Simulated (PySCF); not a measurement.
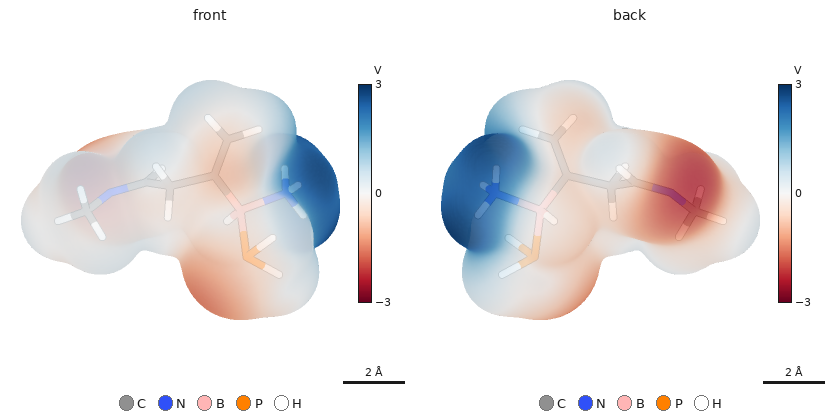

The picture shows: C$_{5}$H$_{14}$BN$_{2}$P. The electrostatic potential painted on the density surface at 0.002 e/bohr³, seen from the front and from behind; red is negative and blue positive.

Geometry: GFN2-xTB.

These are results of PBE0/pcSseg-1, SCF density, gas phase, non-relativistic in PySCF, not measurements.

The calculation's input:

```
{"job": {"kind": "nmr", "xc": "PBE0", "basis": "pcSseg-1"}, "charge": 0, "multiplicity": 1}
C     -0.906671    -1.962201     0.258446
C     -0.481351    -0.708866     0.132184
C      0.904314    -0.360439     0.600587
C      1.870999    -0.222484    -0.542008
N      3.058337     0.187864    -0.496649
C      3.639815     0.612683     0.746836
B     -1.301413     0.518404    -0.476382
N     -2.718855    -0.029554    -1.067179
P     -1.759955     1.800384     0.966740
H     -0.295857    -2.735846     0.700768
H     -1.880175    -2.298987    -0.068861
H      0.875753     0.592527     1.142473
H      1.300437    -1.118424     1.286670
H      1.511393    -0.524277    -1.520008
H      3.772925    -0.234472     1.425567
H      3.020761     1.355602     1.259585
H      4.615835     1.044868     0.528887
H     -0.743072     1.083202    -1.361517
H     -2.542350    -0.713330    -1.798634
H     -3.260003     0.749585    -1.432643
H     -3.222349    -0.467499    -0.299001
H     -2.761669     2.467320     0.260882
H     -2.701603     0.990923     1.604797
```

Run with:

```sh
OMP_NUM_THREADS=1 python probes_run.py task.json out
```

**Describe the electrostatic potential map.**

The most negative region (about −2.2 V) lies over N5, the most positive (about +2.9 V) over H20. N5 is a likely acceptor of a hydrogen bond.

The PBE0/pcSseg-1 NMR shielding run behind this (23 atoms in its input) took 1.9 min of wall time on one thread of Arm Neoverse N1, with a peak memory of 1 GiB. The host was shared with other jobs.
